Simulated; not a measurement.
# Layer-resolved density of states of MgTe (0001), 6 units

The density of states of MgTe (0001), 6 units, projected onto the atoms of each layer (PBE, 12 × 12 k-points in the plane). Symbols along the top name the layers, the dashed line is the Fermi level. The brightest or darkest 1 % of values share one colour.

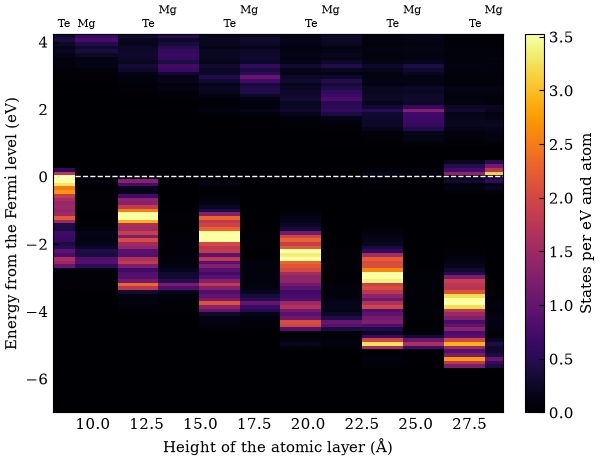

Within 1 eV of the Fermi level the Te layer at 8.7 Å has the most states, 1.81 per eV and atom, and the Mg layers at 13.5, 17.3 and 21.0 Å the fewest, 0.00. Only some of the empty bands were computed, so the map stops below the last of them and may lack states near its top. Spin–orbit coupling is left out.

The run (SCF and DOS, PBE, MgTe, 12 atoms, k-mesh 12×12×1, cutoff 420 eV) took 54 s on 4 threads of Arm Neoverse V2, shared host.
